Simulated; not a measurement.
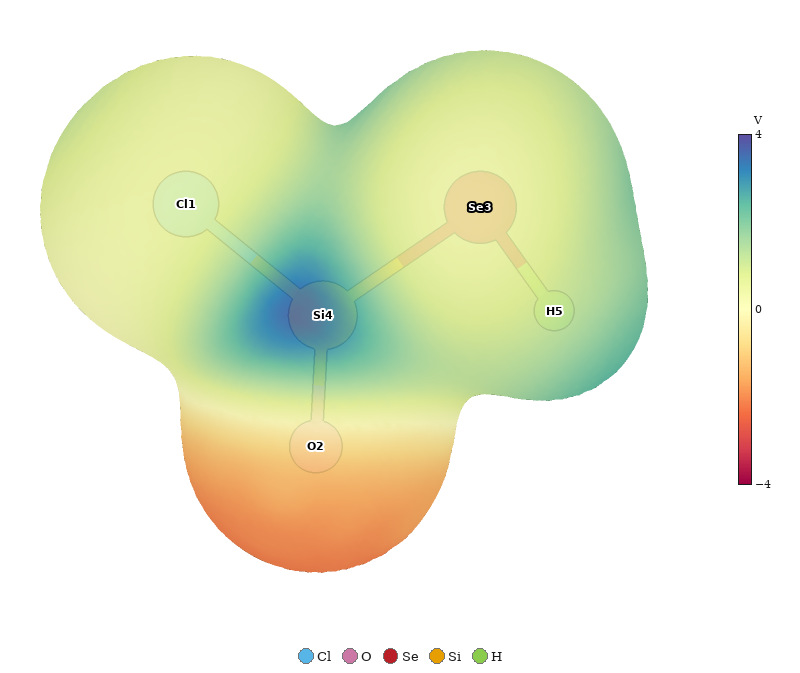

Figure. ClHOSeSi. The molecular electrostatic potential painted on the density surface at 0.004 e/bohr³, seen across its widest extent; the colour scale runs from red (negative) to blue (positive).

Geometry: r2SCAN-D4/def2-SVP.

Theory: isolated molecule in a Gaussian basis; Kohn-Sham density functional theory, functional PBE0.

```xyz
5

Cl   -1.6791    3.7421    0.0838
O    -3.3030    1.0054    0.3512
Se   -0.0809    0.8199   -0.7067
Si   -1.9970    1.7243   -0.0030
H    -0.6712   -0.5288   -0.6428
```

Where is the surface potential most negative and most positive?

Answer. The most negative region (about −2.2 V, or −51 kcal/mol for a unit charge) lies over O2, the most positive (about +3.4 V, or +78 kcal/mol for a unit charge) over Si4. Cl1 shows a σ-hole: about +1.1 V, or +25 kcal/mol for a unit charge at the tip opposite its bond, against about +0.4 V, or +9 kcal/mol for a unit charge on its flanks. O2 is a likely acceptor of a hydrogen bond.

Time and hardware: the run behind this (5 atoms in its input) took 7.8 s (wall time) on 2 threads of Arm Neoverse V1. The command was `dft run input.yaml --threads 2 --pin off --max-ram 4350MiB --events-out events.jsonl --progress --plain --runs-dir runs`. The host was shared with other jobs. The program was a development build.
